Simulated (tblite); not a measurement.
## Run report: CH$_{8}$NPSi$_{2}$, geometry relaxation

System: CH$_{8}$NPSi$_{2}$.
Method: GFN2-xTB geometry optimisation, gas phase (tblite 0.8.0).

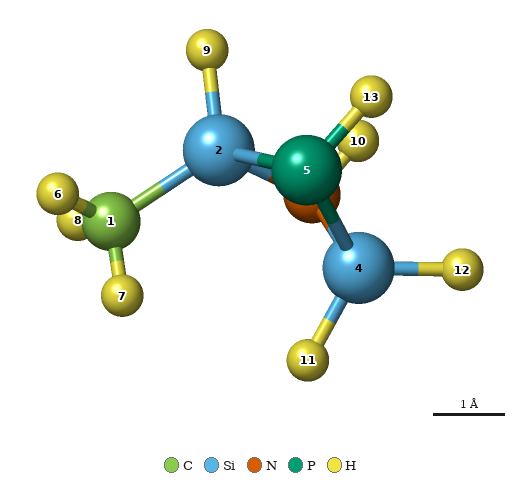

**Figure 1.** The input geometry (ball-and-stick view, seen on its broad side; atoms are numbered from 1 in the order of the input).

Input
```
{"job": {"xc": "GFN2-xTB", "basis": "xTB", "kind": "relax"}, "charge": 0, "multiplicity": 1}
C     -1.819400    -0.188100     0.829200
Si    -0.669400     0.207200    -0.529300
N      0.609200    -0.918200    -0.755000
Si     1.716800    -0.279500     0.360300
P      0.866000     1.693400    -0.031600
H     -2.530500     0.640300     1.000800
H     -1.326300    -0.382200     1.779000
H     -2.424800    -1.063400     0.598100
H     -1.286500     0.473500    -1.825400
H      0.979000    -0.757800    -1.680200
H      1.416700    -0.796200     1.723000
H      3.081700    -0.464600    -0.153500
H      1.383100     1.836100    -1.333100
```

The first line tells a small driver script what to run in tblite; the rest is the geometry in Å.

Command:
```bash
OMP_NUM_THREADS=1 python <driver script> task.json out
```

What the program printed
```
step      E/eV     max force
  0    -411.07405    3.038
  1    -411.36569    1.500
  2    -411.43767    0.702
  3    -411.47858    0.592
  4    -411.50598    0.568
  5    -411.53446    0.524
  6    -411.56870    0.548
  7    -411.60746    0.594
  8    -411.64275    0.515
  9    -411.66738    0.347
 10    -411.68530    0.444
 11    -411.71653    0.539
 12    -411.74674    1.050
 13    -411.77470    0.559
 14    -411.78781    1.285
 15    -411.81595    0.631
 16    -411.83624    0.395
 17    -411.87194    0.787
 18    -411.89823    0.382
 19    -411.91678    0.358
 20    -411.92008    0.833
 21    -411.92975    0.267
 22    -411.93633    0.248
 23    -411.95217    0.339
 24    -411.95724    0.283
 25    -411.96447    0.153
 26    -411.96879    0.181
 27    -411.97488    0.273
 28    -411.98055    0.221
 29    -411.98553    0.249
 30    -411.98877    0.141
 31    -411.99153    0.166
 32    -411.99489    0.199
 33    -412.00084    0.228
 34    -412.00858    0.268
 35    -412.01658    0.197
 36    -412.02162    0.157
 37    -412.02510    0.152
 38    -412.02777    0.175
 39    -412.03234    0.182
 40    -412.03804    0.231
 41    -412.04410    0.258
 42    -412.05015    0.293
 43    -412.05639    0.311
 44    -412.06143    0.216
 45    -412.06502    0.153
 46    -412.06774    0.186
 47    -412.07065    0.203
 48    -412.07415    0.316
 49    -412.07895    0.241
 50    -412.08413    0.154
 51    -412.08850    0.139
 52    -412.09025    0.147
 53    -412.09300    0.082
 54    -412.09396    0.072
 55    -412.09463    0.058
 56    -412.09515    0.053
 57    -412.09578    0.062
 58    -412.09633    0.063
 59    -412.09673    0.047
 60    -412.09701    0.040
 61    -412.09721    0.029
 62    -412.09737    0.024
 63    -412.09749    0.028
 64    -412.09759    0.027
 65    -412.09769    0.029
 66    -412.09784    0.042
 67    -412.09804    0.051
 68    -412.09827    0.045
 69    -412.09842    0.041
 70    -412.09851    0.035
 71    -412.09857    0.029
 72    -412.09865    0.029
 73    -412.09876    0.036
 74    -412.09890    0.035
 75    -412.09903    0.032
 76    -412.09914    0.021
 77    -412.09922    0.018
 78    -412.09927    0.018
 79    -412.09930    0.012
 80    -412.09931    0.009
 81    -412.09932    0.007
 82    -412.09933    0.008
 83    -412.09935    0.010
 84    -412.09937    0.011
 85    -412.09938    0.007
 86    -412.09938    0.007
 87    -412.09939    0.005
 88    -412.09939    0.006
 89    -412.09939    0.006
 90    -412.09940    0.004
 91    -412.09940    0.004
 92    -412.09940    0.004
 93    -412.09940    0.005
 94    -412.09940    0.006
 95    -412.09941    0.005
 96    -412.09941    0.002
```

Trajectory as extended XYZ (Å, eV, eV/Å), 12 frames, from step=0 to step=96
```
13
Properties=species:S:1:pos:R:3:forces:R:3 step=0 energy=-411.07405
C    -1.8194   -0.1881    0.8292   -1.4970  -0.1550   1.3270
Si   -0.6694    0.2072   -0.5293   -0.8800   0.8860  -1.6310
N     0.6092   -0.9182   -0.7550   -0.3920  -2.1800  -1.3360
Si    1.7168   -0.2795    0.3603    2.2510  -0.3760   1.5260
P     0.8660    1.6934   -0.0316    0.4190   2.9530   0.5780
H    -2.5305    0.6403    1.0008    0.4040  -0.3600  -0.1300
H    -1.3263   -0.3822    1.7790    0.0570   0.0280  -0.0440
H    -2.4248   -1.0634    0.5981    0.0790   0.0400  -0.0200
H    -1.2865    0.4735   -1.8254   -0.1540  -0.0690  -0.1050
H     0.9790   -0.7578   -1.6802   -0.0280  -0.6060  -0.2340
H     1.4167   -0.7962    1.7230    0.1250   0.1760  -0.5320
H     3.0817   -0.4646   -0.1535   -0.1650  -0.0640   0.1930
H     1.3831    1.8361   -1.3331   -0.2190  -0.2740   0.4090
13
Properties=species:S:1:pos:R:3:forces:R:3 step=8 energy=-411.64275
C    -1.8454   -0.1858    0.8194   -0.1830   0.0280   0.1610
Si   -0.6785    0.3108   -0.6012   -0.2690  -0.0940  -0.0660
N     0.5992   -0.8957   -0.7674    0.1050  -0.0310  -0.3490
Si    1.7840   -0.2102    0.3271    0.3240  -0.2890   0.2770
P     0.8855    1.8466    0.0951   -0.2200  -0.0250  -0.0260
H    -2.5489    0.6168    1.0271    0.0090   0.0470  -0.1070
H    -1.3242   -0.3753    1.7546    0.1880   0.0230  -0.1140
H    -2.4386   -1.0736    0.6126    0.1390   0.0510  -0.2070
H    -1.3628    0.4733   -1.9033    0.1530   0.0550   0.2410
H     0.9475   -1.0611   -1.7071   -0.2970  -0.2160   0.3130
H     1.4738   -0.7769    1.6435    0.0880   0.0520  -0.0640
H     3.1522   -0.4999   -0.1080   -0.1240   0.1060  -0.0120
H     1.3518    1.8313   -1.2100    0.0870   0.2940  -0.0470
13
Properties=species:S:1:pos:R:3:forces:R:3 step=17 energy=-411.87194
C    -1.8594   -0.1576    0.7765    0.1210  -0.1810  -0.0520
Si   -0.6914    0.3229   -0.6393    0.0000   0.1770  -0.1940
N     0.6635   -0.7579   -0.8896   -0.0400  -0.5430  -0.3190
Si    1.8350   -0.2133    0.2810    0.0610  -0.0680   0.1110
P     0.7967    1.8130    0.1932    0.2630   0.0040   0.0000
H    -2.5854    0.6161    1.0151    0.1180  -0.0800  -0.0590
H    -1.2439   -0.3462    1.6573   -0.2510  -0.0180  -0.0040
H    -2.3960   -1.0675    0.5166   -0.0240   0.0630   0.1550
H    -1.3858    0.5329   -1.9048    0.0120   0.0250  -0.1110
H     0.6804   -1.5946   -1.4832   -0.0110   0.4720   0.6300
H     1.6059   -0.7834    1.6285    0.0680   0.0230  -0.1860
H     3.2257   -0.4584   -0.1161   -0.2050   0.1010  -0.1070
H     1.3503    2.0946   -1.0529   -0.1110   0.0260   0.1370
13
Properties=species:S:1:pos:R:3:forces:R:3 step=26 energy=-411.96879
C    -1.8407   -0.1806    0.7307   -0.0440   0.0520  -0.0380
Si   -0.6838    0.3622   -0.6735    0.0710  -0.1130   0.0250
N     0.6295   -0.7827   -0.8666    0.1400  -0.0440   0.1060
Si    1.8407   -0.2231    0.2481    0.0530   0.0040   0.0620
P     0.8206    1.7946    0.2527   -0.0820   0.0490  -0.0540
H    -2.5490    0.6157    0.9297   -0.1050  -0.0650   0.1110
H    -1.2694   -0.3673    1.6383   -0.0450   0.0670  -0.0470
H    -2.3937   -1.0852    0.4976   -0.0230   0.0480  -0.0600
H    -1.3447    0.5841   -1.9620    0.0710   0.0260   0.0350
H     0.5613   -1.7353   -1.1872   -0.0960   0.0060  -0.0410
H     1.6881   -0.8159    1.5858    0.0830   0.0080  -0.0480
H     3.2006   -0.3850   -0.2507   -0.0350   0.0140  -0.0960
H     1.3362    2.2190   -0.9607    0.0130  -0.0520   0.0440
13
Properties=species:S:1:pos:R:3:forces:R:3 step=34 energy=-412.00858
C    -1.8943   -0.1679    0.6990   -0.0100   0.0340  -0.0280
Si   -0.6669    0.3614   -0.6581   -0.2090  -0.1540   0.0670
N     0.6089   -0.8300   -0.7576   -0.0540   0.0710  -0.0610
Si    1.8843   -0.1972    0.2330   -0.0110  -0.1410   0.0380
P     0.8135    1.7797    0.2969    0.0450   0.1560  -0.0240
H    -2.6300    0.6014    0.9201    0.0420  -0.0710  -0.0580
H    -1.3243   -0.3559    1.6101   -0.1380  -0.0110  -0.0590
H    -2.4239   -1.0807    0.4306    0.0430   0.1170   0.0280
H    -1.2271    0.6228   -1.9888    0.0420  -0.0050   0.0820
H     0.4986   -1.7968   -1.0102   -0.0200  -0.0510  -0.0690
H     1.8456   -0.8309    1.5457    0.1390  -0.0170   0.1620
H     3.1646   -0.3211   -0.4378    0.1430   0.0260  -0.0710
H     1.3466    2.2158   -0.9006   -0.0140   0.0460  -0.0050
13
Properties=species:S:1:pos:R:3:forces:R:3 step=43 energy=-412.05639
C    -1.9936   -0.1564    0.6730   -0.0180  -0.0060  -0.0130
Si   -0.6579    0.3645   -0.5817   -0.1420  -0.2710   0.0530
N     0.5764   -0.8796   -0.6200    0.0610   0.1160   0.0740
Si    1.9517   -0.2242    0.2140    0.0300  -0.0340  -0.0170
P     0.8603    1.7580    0.3336    0.1210   0.0590   0.0230
H    -2.7411    0.6175    0.8271    0.0770  -0.0540  -0.0090
H    -1.5209   -0.3768    1.6297   -0.0560   0.1140  -0.0360
H    -2.5088   -1.0625    0.3627    0.0180   0.0900  -0.0960
H    -1.1004    0.6378   -1.9537   -0.0630   0.0030   0.0640
H     0.4478   -1.8287   -0.9279    0.0480  -0.0400   0.0150
H     2.1977   -0.8090    1.5399   -0.0440   0.0330  -0.1150
H     3.1460   -0.2474   -0.6282    0.0020  -0.0220  -0.0030
H     1.3384    2.2072   -0.8863   -0.0320   0.0120   0.0610
13
Properties=species:S:1:pos:R:3:forces:R:3 step=52 energy=-412.09025
C    -2.0923   -0.1501    0.6238   -0.0150   0.0690   0.0100
Si   -0.6246    0.3210   -0.4784   -0.0820  -0.1210   0.0120
N     0.5800   -0.9452   -0.4333    0.0680   0.0870  -0.0360
Si    2.0513   -0.2215    0.1377    0.0180   0.0360   0.0510
P     0.9198    1.7155    0.4096    0.0400   0.0530   0.0010
H    -2.8153    0.6557    0.6755   -0.0420   0.0140  -0.0370
H    -1.7611   -0.3537    1.6383   -0.0290  -0.0730  -0.0270
H    -2.5984   -1.0300    0.2337    0.0570   0.0680   0.0700
H    -1.0398    0.6461   -1.8495    0.0150  -0.0320  -0.0150
H     0.4536   -1.9038   -0.7108    0.0000  -0.0430  -0.0200
H     2.5056   -0.7917    1.4041   -0.0110  -0.0300   0.0020
H     3.1151   -0.1985   -0.8628    0.0060  -0.0330  -0.0520
H     1.3018    2.2567   -0.8057   -0.0260   0.0030   0.0410
13
Properties=species:S:1:pos:R:3:forces:R:3 step=61 energy=-412.09721
C    -2.1117   -0.1377    0.6259   -0.0080   0.0050   0.0010
Si   -0.6193    0.3008   -0.4565   -0.0110   0.0010   0.0160
N     0.6054   -0.9412   -0.4305   -0.0090  -0.0080  -0.0100
Si    2.0781   -0.2084    0.1296   -0.0130   0.0000   0.0190
P     0.9254    1.7124    0.4275   -0.0020  -0.0040  -0.0070
H    -2.8302    0.6748    0.6458    0.0140  -0.0060  -0.0020
H    -1.8200   -0.3537    1.6495    0.0050   0.0130  -0.0200
H    -2.6135   -1.0137    0.2267   -0.0040   0.0110   0.0150
H    -1.0331    0.6191   -1.8315    0.0200  -0.0210   0.0010
H     0.4863   -1.9052   -0.6952   -0.0060  -0.0120  -0.0160
H     2.5376   -0.8030    1.3845    0.0100   0.0090  -0.0170
H     3.1098   -0.2146   -0.9067    0.0130   0.0050   0.0030
H     1.2808    2.2709   -0.7868   -0.0090   0.0060   0.0180
13
Properties=species:S:1:pos:R:3:forces:R:3 step=69 energy=-412.09842
C    -2.1210   -0.1319    0.6226    0.0080   0.0040  -0.0110
Si   -0.6174    0.2907   -0.4500   -0.0030  -0.0050  -0.0260
N     0.6081   -0.9514   -0.4273   -0.0050   0.0280   0.0290
Si    2.0818   -0.2101    0.1194   -0.0010  -0.0080   0.0010
P     0.9220    1.7005    0.4440   -0.0210   0.0020   0.0030
H    -2.8316    0.6872    0.6323    0.0050   0.0050  -0.0020
H    -1.8343   -0.3399    1.6486    0.0010   0.0010   0.0060
H    -2.6296   -1.0065    0.2296    0.0060   0.0080   0.0080
H    -1.0077    0.5957   -1.8351   -0.0050  -0.0030   0.0100
H     0.4851   -1.9164   -0.6847    0.0090  -0.0280  -0.0200
H     2.5682   -0.8001    1.3644    0.0020  -0.0090   0.0140
H     3.1080   -0.2052   -0.9220    0.0030   0.0080  -0.0170
H     1.2640    2.2878   -0.7597    0.0020  -0.0030   0.0040
13
Properties=species:S:1:pos:R:3:forces:R:3 step=78 energy=-412.09927
C    -2.1190   -0.1248    0.6231   -0.0030  -0.0010  -0.0070
Si   -0.6175    0.2785   -0.4585   -0.0010  -0.0010  -0.0100
N     0.6101   -0.9612   -0.4212   -0.0060   0.0060  -0.0090
Si    2.0813   -0.2114    0.1206   -0.0010   0.0030   0.0090
P     0.9076    1.6906    0.4526   -0.0020   0.0010   0.0000
H    -2.8217    0.7010    0.6274   -0.0060   0.0060  -0.0050
H    -1.8304   -0.3231    1.6505    0.0090  -0.0020   0.0040
H    -2.6367   -0.9990    0.2423   -0.0030  -0.0010   0.0040
H    -1.0084    0.5757   -1.8452    0.0040  -0.0030   0.0170
H     0.5000   -1.9209   -0.7056    0.0030  -0.0040   0.0010
H     2.5717   -0.8049    1.3629    0.0030  -0.0050   0.0010
H     3.1045   -0.1935   -0.9247   -0.0030   0.0060  -0.0040
H     1.2540    2.2935   -0.7418    0.0060  -0.0040  -0.0020
13
Properties=species:S:1:pos:R:3:forces:R:3 step=87 energy=-412.09939
C    -2.1194   -0.1242    0.6224    0.0000   0.0010   0.0000
Si   -0.6178    0.2763   -0.4599    0.0000   0.0010  -0.0020
N     0.6109   -0.9620   -0.4225   -0.0030  -0.0010  -0.0020
Si    2.0804   -0.2109    0.1229    0.0000   0.0000   0.0030
P     0.9049    1.6898    0.4541   -0.0010  -0.0020  -0.0010
H    -2.8211    0.7027    0.6248   -0.0010   0.0030   0.0020
H    -1.8277   -0.3198    1.6496   -0.0040   0.0010   0.0010
H    -2.6399   -0.9986    0.2459    0.0040  -0.0030   0.0000
H    -1.0083    0.5739   -1.8457    0.0010  -0.0010   0.0010
H     0.5026   -1.9222   -0.7057    0.0000   0.0000   0.0010
H     2.5742   -0.8083    1.3621    0.0000  -0.0010  -0.0020
H     3.1000   -0.1863   -0.9259    0.0030   0.0030   0.0000
H     1.2569    2.2902   -0.7399    0.0010  -0.0010  -0.0010
13
Properties=species:S:1:pos:R:3:forces:R:3 step=96 energy=-412.09941
C    -2.1194   -0.1236    0.6231    0.0000   0.0000  -0.0020
Si   -0.6180    0.2760   -0.4601    0.0000   0.0010  -0.0010
N     0.6111   -0.9621   -0.4240   -0.0010   0.0010   0.0000
Si    2.0800   -0.2110    0.1231    0.0010  -0.0010   0.0010
P     0.9043    1.6894    0.4539    0.0020   0.0010   0.0010
H    -2.8215    0.7030    0.6243    0.0000   0.0000   0.0000
H    -1.8289   -0.3181    1.6509    0.0000   0.0010  -0.0010
H    -2.6384   -0.9989    0.2466    0.0000  -0.0010   0.0020
H    -1.0089    0.5729   -1.8458    0.0000  -0.0010   0.0010
H     0.5028   -1.9226   -0.7063    0.0000   0.0000   0.0000
H     2.5740   -0.8106    1.3610   -0.0010  -0.0010   0.0000
H     3.1009   -0.1828   -0.9243    0.0020   0.0010  -0.0010
H     1.2578    2.2887   -0.7402   -0.0010   0.0010  -0.0010
```

Results in brief

| quantity | value |
| --- | --- |
| outcome | converged |
| total energy | −412.0994 eV |
| hardware | 1 CPU thread, shared host |
| wall time | 0.7 s |
| peak memory | 0.18 GiB |

Hardware used: one thread of Intel Xeon Platinum 8488C. The machine was shared with other jobs.
